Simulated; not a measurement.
# LaAg: single-point calculation

- system: LaAg (2 atoms in the cell)
- method: DFT PBEsol, scalar-relativistic, plane waves, PAW, no spin polarisation

It belongs to a series of runs on one base structure; here: volume 26.704 Å³/atom. Figures and captions count atoms from 1; the log counts them from 0 in places.

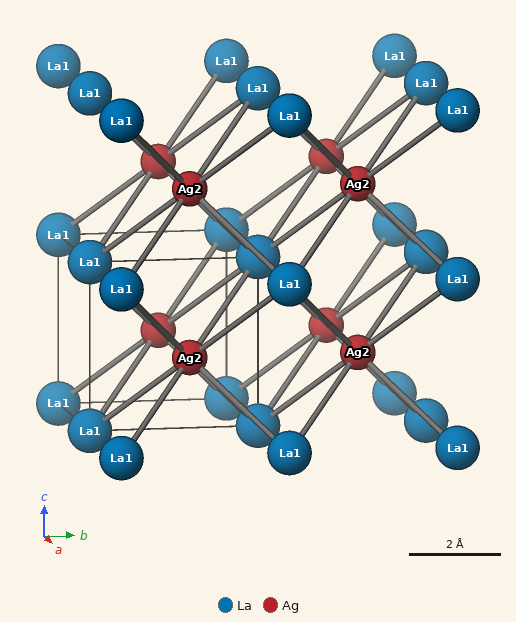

Figure 1. The structure as given in the input (ball-and-stick view of the cell of the calculation, repeated 2 × 2 × 2, seen slightly off an axis; atoms are numbered from 1 in the order of the input). Near neighbours in the crystal (not all of them lie inside the picture): La has 8 Ag at 3.26 Å; Ag has 8 La at 3.26 Å.

### The input
```yaml
crystal:
  lattice:
    - [3.7658902438, 0.0, 0.0]
    - [0.0, 3.7658902438, 0.0]
    - [0.0, 0.0, 3.7658902438]
  atoms:
    - { symbol: La, position: [0.0, 0.0, 0.0] }
    - { symbol: Ag, position: [0.5, 0.5, 0.5] }
basis:
  ecutwfc: 420
  ecutrho_ratio: 4
kpoints:
  mp_grid: { grid: [10, 10, 10] }
hamiltonian:
  xc: pbesol
scf:
  occupations: { method: gaussian, width: 0.05 }
output:
  forces: true
  stress: true
  eigenvalues: true
```

Run as:
```bash
dft run input.yaml --threads 8 --pin off --max-ram 15360MiB --backend cpu --events-out ev --progress --plain --runs-dir out
```

### What the program printed
```
Engine: dft, x86_64-unknown-linux-gnu
Pseudopotentials: kind: paw
Pseudopotential: La, paw, valence charge 11, recommended cutoff 420 eV (normal), La.paw
Pseudopotential: Ag, paw, valence charge 19, recommended cutoff 420 eV (normal), Ag.paw
Functional definition: PBEsol
  exchange = pbesol_x
  correlation = pbesol_c
Crystal: 2 atoms, lattice volume = 53.408 Å³
Basis set: ecut = 420 eV, 1021 PW (Γ), exchange–correlation on 54×54×54 points (8 copies of the dense FFT grid, shifted against one another)
Bands: 19, of which v1, the nominal top of the filled ones, is band 15 counted from 1 (14 counted from 0)
Symmetry: 48 space group operations
Space group: Pm-3m (ITA 221), of the structure as read, at distance tolerance 3.8e-5 Å
k-points: 56 of 1000
Non-local potential: La, projectors of the file, l = 0: 3, l = 1: 2, l = 2: 2, l = 3: 3
Non-local potential: Ag, projectors of the file, l = 0: 3, l = 1: 2, l = 2: 2, l = 3: 1
PAW form: soft (Blöchl's): semilocal exchange-correlation on the pseudo side does not see the compensation charge
PAW frozen core: La, regenerated for the run's functional, and the local potential with it (the file was generated under x = pbe(κ = 0.804, μ = 0.2195149727645171), c = pbe(β = 0.06672455060314922))
PAW frozen core: Ag, regenerated for the run's functional, and the local potential with it (the file was generated under x = pbe(κ = 0.804, μ = 0.2195149727645171), c = pbe(β = 0.06672455060314922))
PAW one-centre angular grid: La, 590 points (default); XC on 64 Gauss nodes
PAW one-centre angular grid: Ag, 590 points (default); XC on 64 Gauss nodes
Initial density: superposition of atomic densities (neutral atoms: chi_scale 0, normalization atom), corrected by the library's trained network
Initial wavefunctions: pseudopotential atomic-orbital guess
Functional: x = pbesol(κ = 0.804, μ = 0.12345679012345678), c = pbesol(β = 0.046)
SCF iter   1: F=—  HF=-13683.967196 eV  |F-HF|=—  |Δ(HF+E_count)|=         —  Δρ=5.96e-3  dr2=1.70e-2  ethr=1.77e-3  ⟨swp⟩=3.4  Hψ=4024  notcnv=0
preconditioner: auto → Kerker (q_TF=auto, 2.478 Å⁻¹)  [metal: Δε(μ)=0.005 eV  Ē_g=8.858 eV  σ=0.050 eV  W_gap=0.05  n_scr=18 (ndim 8)  ℏωp=22.7 eV  f_vac=0.000  D(μ)=2.66/eV (n_scr^D=26)]
SCF iter   2: F=—  HF=-13683.963242 eV  |F-HF|=—  |Δ(HF+E_count)|=   3.95e-3  Δρ=2.10e-3  dr2=2.70e-3  ethr=5.66e-5  ⟨swp⟩=2.0  Hψ=2320  notcnv=0
SCF iter   3: F=—  HF=-13683.962677 eV  |F-HF|=—  |Δ(HF+E_count)|=   5.65e-4  Δρ=1.21e-3  dr2=1.01e-3  ethr=9.01e-6  ⟨swp⟩=1.2  Hψ=1069  notcnv=0
SCF iter   4: F=—  HF=-13683.962340 eV  |F-HF|=—  |Δ(HF+E_count)|=   3.37e-4  Δρ=1.66e-4  dr2=1.54e-5  ethr=3.38e-6  ⟨swp⟩=2.8  Hψ=1886  notcnv=0
SCF iter   5: F=—  HF=-13683.962337 eV  |F-HF|=—  |Δ(HF+E_count)|=   2.42e-6  Δρ=4.33e-5  dr2=8.32e-7  ethr=5.12e-8  ⟨swp⟩=2.0  Hψ=1483  notcnv=0
SCF iter   6: F=-13683.962337 eV  HF=-13683.962337 eV  |F-HF|=2.99e-9  |Δ(HF+E_count)|=   6.93e-8  Δρ=6.29e-6  dr2=1.80e-8  ethr=3.33e-10  ⟨swp⟩=8.1  Hψ=5217  notcnv=0
SCF 1 converged in 6 iterations: F = -13683.962337 eV  dr2 = 1.80e-8
  greatest PAW one-centre occupation: 1.001 electrons in one spin orbital (limit 2), on the Ag atom at site 1 (counted from 0), in its partial waves of l = 0
```

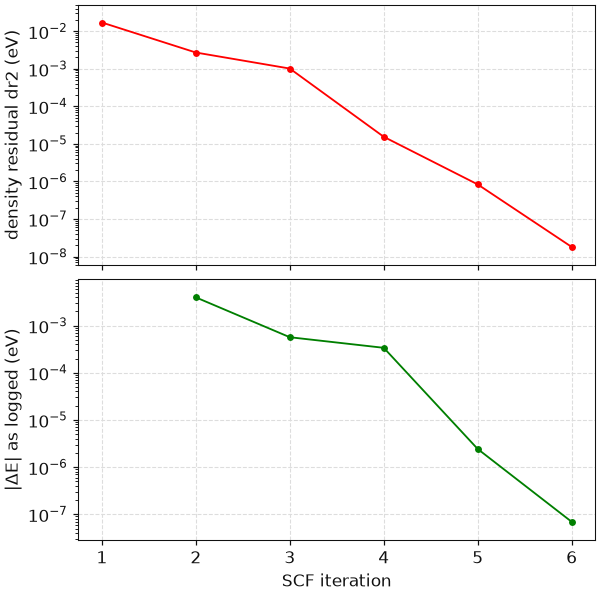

Figure 2. Convergence of the self-consistent field: density residual dr2 and size of the energy change against the SCF iteration. The residual falls at every step.

```
SCF converged after 6 iterations
Free energy (F): -13683.962337 eV
Harris-Foulkes:  -13683.962337 eV  (|F-HF|=2.99e-9)
Internal energy: -13683.958882 eV  (E = F + TS)
E sigma→0 (E₀):  -13683.960610 eV
Entropy (-TS):   -0.003455 eV (-1.728 meV/atom)
Fermi energy:    13.262080 eV
--- Per-component energies (eV) ---
  E_band       = -341.674346
  E_kinetic    = 719.290114
  E_local      = -3301.457412  (includes V_loc(G=0)·N_el)
  E_nonlocal   = 177.865527
  E_hartree    = 1459.711925
  E_xc         = -322.128191
  E_vxc        = -381.703879  (∫ρ·V_xc dr)
  E_paw        = -9162.258305  (= ΣΔE_a)
  E_vpaw       = -475.091123  (= ΣTr[D̂ρ^β])
  E_aug_tail   = 0.000288  (compensation charges beyond the density's cutoff)
  E_ewald      = -3255.475077
  E_core_change = 0.492249  (= ΣΔE_core)
  E_smearing   = -0.003455  (= −TS)
  E_closure    = 0.000000  (closes the sum)
  Σ components = -13683.962337   (vs F -13683.962337, Δ=0.00e0)
--- Forces (eV/Å), atoms counted from 1 ---
  atom   1  La    -0.00000000    -0.00000000     0.00000000
  atom   2  Ag     0.00000000    -0.00000000    -0.00000000
  max |Σ_I F_I| component: 2.69e-28 eV/Å
--- Stress (GPa, compression-positive) ---
       -0.502598       0.000000       0.000000
       -0.000000      -0.502598       0.000000
        0.000000       0.000000      -0.502598
  P = ⅓ Tr σ = -0.5026 GPa (-5.026 kbar)
--- Band table (eV; the first three rows and the last of 56) ---
  k-point 0: bands = ["-79.0197", "-42.4982", "-42.4982", "-42.4982", "-19.7487", "-3.0937", "-3.0937", "-3.0937", "7.9770", "7.9770", "7.9866", "8.6416", "8.6416", "8.6416", "13.4549", "13.4549", "14.8508", "14.8508", "14.8508"]
  k-point 1: bands = ["-79.0197", "-42.4984", "-42.4982", "-42.4982", "-19.7424", "-3.1777", "-3.0882", "-3.0882", "7.9997", "8.0442", "8.1600", "8.6391", "8.6391", "8.6467", "13.4268", "13.5365", "14.7930", "14.8481", "14.8481"]
  k-point 2: bands = ["-79.0197", "-42.4991", "-42.4981", "-42.4981", "-19.7260", "-3.3890", "-3.0737", "-3.0737", "8.0605", "8.2195", "8.6338", "8.6338", "8.6398", "8.6601", "13.3505", "13.6453", "14.6408", "14.8337", "14.8337"]
  k-point 55: bands = ["-79.0195", "-42.5004", "-42.5004", "-42.5004", "-19.5614", "-3.6651", "-3.6651", "-3.6651", "8.5837", "8.5837", "8.5837", "9.0471", "9.0471", "11.5411", "11.5411", "11.5411", "13.3593", "14.9005", "14.9005"]
```

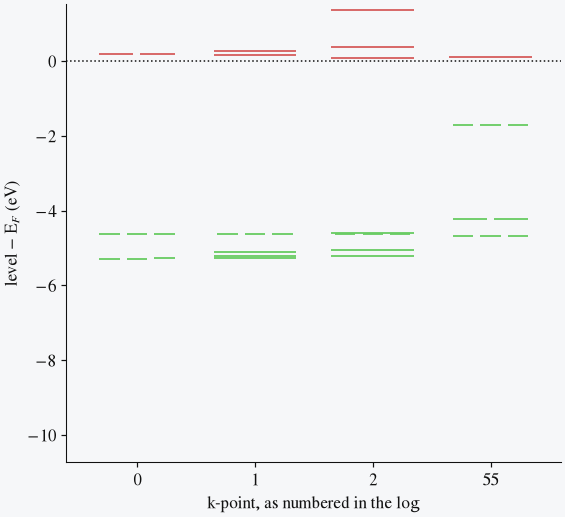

Figure 3. Kohn–Sham levels near the Fermi level (dotted) at the few k-points that the log prints; levels within 0.02 eV of each other stand side by side. The system is metallic on the full mesh.

### Summary

```json
{"quantity": "outcome", "value": "converged"}
{"quantity": "space group (tolerance 0.01 Å)", "value": "Pm-3m (221)"}
{"quantity": "electrons treated", "value": "30"}
{"quantity": "free energy", "value": "−13683.9623 eV"}
{"quantity": "Fermi energy", "value": "13.262 eV"}
{"quantity": "gap on the k-point mesh", "value": "none (metallic)"}
{"quantity": "pressure", "value": "−0.50 GPa"}
{"quantity": "largest force (length of the vector)", "value": "under 0.001 eV/Å"}
{"quantity": "hardware", "value": "8 threads of Intel Xeon @ 2.50GHz (Skylake/Cascade Lake), 189 GiB of memory available, shared host"}
{"quantity": "wall time", "value": "5.1 s (CPU time 7.6 s)"}
{"quantity": "peak memory", "value": "0.46 GiB"}
```
